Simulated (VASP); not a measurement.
**Workfunction calculation of MoSi$_{2}$N$_{4}$ (part 1 of 2)**

- system: MoSi$_{2}$N$_{4}$ (slab, 7 atoms in the cell)
- method: Kohn-Sham DFT of a periodic cell, PBE with D3(BJ), VASP PAW PBE potentials, recommended (VASP 6.6.1)

The run did not end well. It belongs to a series of runs on one base structure; here: ladder = pbe-d3bj.

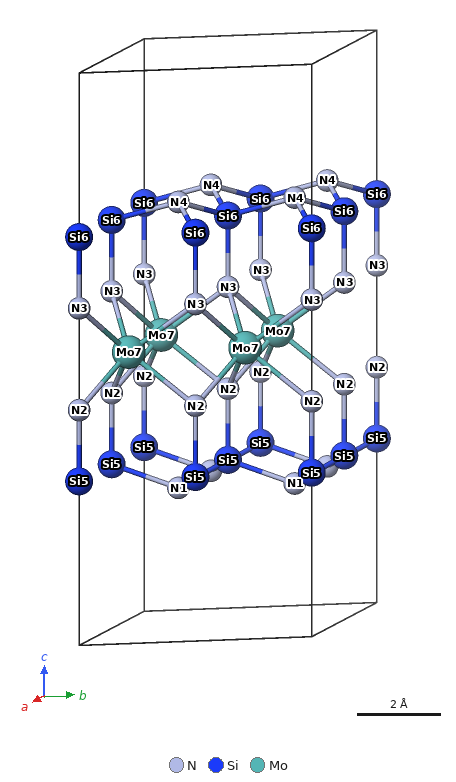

**Figure 1.** The input geometry (ball-and-stick view of the 2 × 2 repeat of the cell, with the vacuum cut short, seen slightly off an axis; atoms are numbered from 1 in the order of the input).

**INCAR**
```
SYSTEM = Si2MoN4
PREC = Accurate ; ENCUT = 520
EDIFF = 1E-6 ; ISMEAR = 0
SIGMA = 0.04 ; LREAL = .FALSE.
LASPH = .TRUE. ; NELM = 60
ALGO = Normal ; ISIF = 2
LWAVE = .FALSE. ; LCHARG = .TRUE.
LDIPOL = .TRUE. ; IDIPOL = 3
DIPOL = 0.5 0.5 0.500 ; GGA = PE
IVDW = 12 ; LELF = .TRUE.
LVHAR = .TRUE. ; LVACPOTAV = .TRUE.
KPAR = 2
```

**KPOINTS**
```
regular mesh
0
G
  15 15 1
  0 0 0
```

**POSCAR**
```
Si2MoN4                                 
1.0
    2.9002550600      0.0000000000      0.0000000000
   -1.4501274800      2.5116945000      0.0000000000
    0.0000000000      0.0000000000     28.6361185500
  N               Si              Mo            
     4     2     1
Direct
     0.3333330000000032    0.6666669999999968    0.3780302166130096
     0.0000000000000000    0.0000000000000000    0.4565808375468375
     0.0000000000000000    0.0000000000000000    0.5434191624531626
     0.3333330000000032    0.6666669999999968    0.6219697833869905
     1.0000000000000000    0.0000000000000000    0.3957782509572131
     1.0000000000000000    0.0000000000000000    0.6042217490427868
     0.6666659999999993    0.3333340000000007    0.5000000000000000
```

Hardware: 2 threads of Intel Xeon (Granite Rapids), 64 GiB of memory available, shared host.

Run as:
```bash
cat potpaw_PBE.64/N/POTCAR potpaw_PBE.64/Si/POTCAR potpaw_PBE.64/Mo_sv/POTCAR > POTCAR
mpirun -np 2 vasp_std > vasp.out
```

**OSZICAR**
```
N       E                     dE             d eps       ncg     rms          rms(c)
DAV:   1     0.364080451530E+03    0.36408E+03   -0.21762E+04  1622   0.141E+03
DAV:   2    -0.346985768902E+02   -0.39878E+03   -0.39480E+03  1819   0.345E+02
DAV:   3    -0.705214251834E+02   -0.35823E+02   -0.35693E+02  1536   0.108E+02
DAV:   4    -0.715884061911E+02   -0.10670E+01   -0.10649E+01  1900   0.199E+01
DAV:   5    -0.716117643960E+02   -0.23358E-01   -0.23349E-01  1780   0.259E+00    0.396E+01
DAV:   6    -0.623182878399E+02    0.92935E+01   -0.71116E+01  1720   0.461E+01    0.103E+01
DAV:   7    -0.620577557112E+02    0.26053E+00   -0.13402E+01  1677   0.219E+01    0.101E+01
DAV:   8    -0.617335151882E+02    0.32424E+00   -0.13705E+00  1516   0.855E+00    0.207E+00
DAV:   9    -0.617334247485E+02    0.90440E-04   -0.15914E-01  1958   0.268E+00    0.639E-01
DAV:  10    -0.617299502634E+02    0.34745E-02   -0.19082E-02  1715   0.958E-01    0.280E-01
DAV:  11    -0.617286089724E+02    0.13413E-02   -0.48225E-03  1727   0.392E-01    0.143E-01
DAV:  12    -0.617278263057E+02    0.78267E-03   -0.86750E-04  1956   0.216E-01    0.683E-02
DAV:  13    -0.617276297012E+02    0.19660E-03   -0.10996E-03  1776   0.207E-01    0.419E-02
DAV:  14    -0.617277792994E+02   -0.14960E-03   -0.81219E-04  1634   0.152E-01    0.421E-02
DAV:  15    -0.617278819766E+02   -0.10268E-03   -0.36056E-05  1850   0.482E-02    0.257E-02
DAV:  16    -0.617280690618E+02   -0.18709E-03   -0.12397E-04  1783   0.714E-02    0.928E-03
DAV:  17    -0.617281712654E+02   -0.10220E-03   -0.26219E-05  1647   0.346E-02    0.509E-03
DAV:  18    -0.617282531926E+02   -0.81927E-04   -0.83125E-06  1444   0.131E-02    0.247E-03
DAV:  19    -0.617283208251E+02   -0.67632E-04   -0.26997E-06  1110   0.540E-03    0.208E-03
DAV:  20    -0.617283544790E+02   -0.33654E-04   -0.19312E-06  1218   0.550E-03    0.108E-03
DAV:  21    -0.617283699120E+02   -0.15433E-04   -0.55101E-07  1121   0.308E-03    0.702E-04
DAV:  22    -0.617283770493E+02   -0.71373E-05   -0.34859E-07  1030   0.228E-03    0.196E-04
DAV:  23    -0.617283791178E+02   -0.20685E-05   -0.11415E-07   923   0.137E-03    0.326E-04
DAV:  24    -0.617283794539E+02   -0.33609E-06   -0.19638E-08   711   0.672E-04
   1 F= -.63571245E+02 E0= -.63571245E+02  d E =-.133407E-31
```

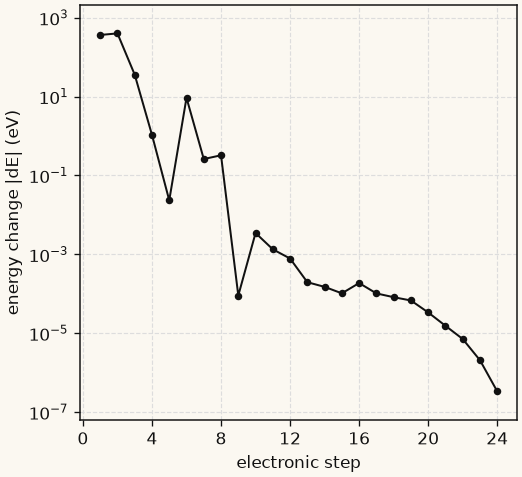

**Figure 2.** Convergence of the self-consistent field: energy change |dE| against the electronic step. It takes 24 electronic steps. The density is held fixed in the first few steps, and dE rises again when its update begins.

**Parts of OUTCAR**
```
SYSTEM = Si2MoN4
   PREC = Accurate
   ENCUT = 520
   EDIFF = 1E-6
   ISMEAR = 0
   LREAL = .FALSE.
   LASPH = .TRUE.
   NELM = 60
   ISIF = 2
   GGA = PE
   IVDW = 12
 IVDW          = 12
 VDW_S6        =  1.00000000  s6, scaling of the dipole-dipole dispersion
 VDW_S8        =  0.78750002  s8, scaling of the dipole-quadrupole dispersion
 VDW_A1        =  0.42890000  a1, scaling of the critical radii
 VDW_A2        =  4.44070005  a2, offset of the critical radii
 VDW_RADIUS    = 50.20216178  two-body interaction cutoff (in Angstroms)
 VDW_CNRADIUS  = 21.16708996  CN, coordination number cutoff (in Angstroms)

 ion  position               nearest neighbor table
   1  0.333  0.667  0.378-   5 1.75   5 1.75   5 1.75
   2  0.000  0.000  0.457-   5 1.74   7 2.09   7 2.09   7 2.09
   3  0.000  0.000  0.543-   6 1.74   7 2.09   7 2.09   7 2.09
   4  0.333  0.667  0.622-   6 1.75   6 1.75   6 1.75
   5  0.000  0.000  0.396-   2 1.74   1 1.75   1 1.75   1 1.75
   6  0.000  0.000  0.604-   3 1.74   4 1.75   4 1.75   4 1.75
   7  0.667  0.333  0.500-   2 2.09   3 2.09   2 2.09   3 2.09   2 2.09   3 2.09

  LATTYP: Found a hexagonal cell.
 ALAT       =     2.9002550600
 C/A-ratio  =     9.8736552329

  Lattice vectors:

 A1 = (   2.9002550600,   0.0000000000,   0.0000000000)
 A2 = (  -1.4501274800,   2.5116945000,   0.0000000000)
 A3 = (   0.0000000000,   0.0000000000,  28.6361185500)

Analysis of symmetry for initial positions (statically):
=====================================================================
 Subroutine PRICEL returns:
 Original cell was already a primitive cell.

 Routine SETGRP: Setting up the symmetry group for a
 hexagonal supercell.

 Subroutine GETGRP returns: Found 12 space group operations
 (whereof 12 operations were pure point group operations)
 out of a pool of 24 trial point group operations.

The static configuration has the point symmetry D_3h.

Analysis of symmetry for dynamics (positions and initial velocities):
=====================================================================
 Subroutine PRICEL returns:
 Original cell was already a primitive cell.

 Routine SETGRP: Setting up the symmetry group for a
 hexagonal supercell.

 Subroutine GETGRP returns: Found 12 space group operations
 (whereof 12 operations were pure point group operations)
 out of a pool of 24 trial point group operations.

The dynamic configuration has the point symmetry D_3h.

 Subroutine INISYM returns: Found 12 space group operations
 (whereof 12 operations are pure point group operations),
 and found     1 'primitive' translations

----------------------------------------------------------------------------------------

                                     Primitive cell

  volume of cell :     208.6014

  direct lattice vectors                    reciprocal lattice vectors
     2.900255060  0.000000000  0.000000000     0.344797261  0.199068789  0.000000000
    -1.450127480  2.511694500  0.000000000     0.000000000  0.398137592  0.000000000
     0.000000000  0.000000000 28.636118550     0.000000000  0.000000000  0.034920934

  length of vectors
     2.900255060  2.900254984 28.636118550     0.398137581  0.398137592  0.034920934

  position of ions in fractional coordinates (direct lattice)
     0.333333000  0.666667000  0.378030217
     0.000000000  0.000000000  0.456580838
     0.000000000  0.000000000  0.543419162
     0.333333000  0.666667000  0.621969783
     0.000000000  0.000000000  0.395778251
     0.000000000  0.000000000  0.604221749
     0.666666000  0.333334000  0.500000000

  ion indices of the primitive-cell ions
   primitive index   ion index
                 1           1
                 2           2
                 3           3
                 4           4
                 5           5
                 6           6
                 7           7

----------------------------------------------------------------------------------------

 KPOINTS: regular mesh

Automatic generation of k-mesh.
 Grid dimensions read from file:
 generate k-points for:   15   15    1

 Generating k-lattice:

  Cartesian coordinates                     Fractional coordinates (reciprocal lattice)
     0.022986484  0.013271253  0.000000000     0.066666667 -0.000000000  0.000000000
     0.000000000  0.026542506  0.000000000     0.000000000  0.066666667  0.000000000
     0.000000000  0.000000000  0.034920934     0.000000000  0.000000000  1.000000000

  Length of vectors
     0.026542505  0.026542506  0.034920934

  Shift w.r.t. Gamma in fractional coordinates (k-lattice)
     0.000000000  0.000000000  0.000000000

 Subroutine IBZKPT returns following result:
 ===========================================

 Found     27 irreducible k-points:

 Following reciprocal coordinates:
            Coordinates               Weight
  0.000000  0.000000  0.000000      1.000000
  0.066667 -0.000000  0.000000      6.000000
  0.133333 -0.000000  0.000000      6.000000
  0.200000 -0.000000  0.000000      6.000000
  0.266667 -0.000000  0.000000      6.000000
  0.333333  0.000000  0.000000      6.000000
  0.400000 -0.000000  0.000000      6.000000
  0.466667 -0.000000  0.000000      6.000000
  0.066667  0.066667  0.000000      6.000000
  0.133333  0.066667  0.000000     12.000000
  0.200000  0.066667  0.000000     12.000000
  0.266667  0.066667  0.000000     12.000000
  0.333333  0.066667  0.000000     12.000000
  0.400000  0.066667  0.000000     12.000000
  0.466667  0.066667  0.000000      6.000000
  0.133333  0.133333  0.000000      6.000000
  0.200000  0.133333  0.000000     12.000000
  0.266667  0.133333  0.000000     12.000000
  0.333333  0.133333  0.000000     12.000000
  0.400000  0.133333  0.000000     12.000000
  0.200000  0.200000  0.000000      6.000000
  0.266667  0.200000  0.000000     12.000000
  0.333333  0.200000  0.000000     12.000000
  0.400000  0.200000  0.000000      6.000000
 [... further k-points ...]
```

The VASP run behind this lasted 97 s of wall time on 2 MPI ranks of Intel Xeon 6975P-C (Granite Rapids). The machine was shared with other jobs, which can slow a run.
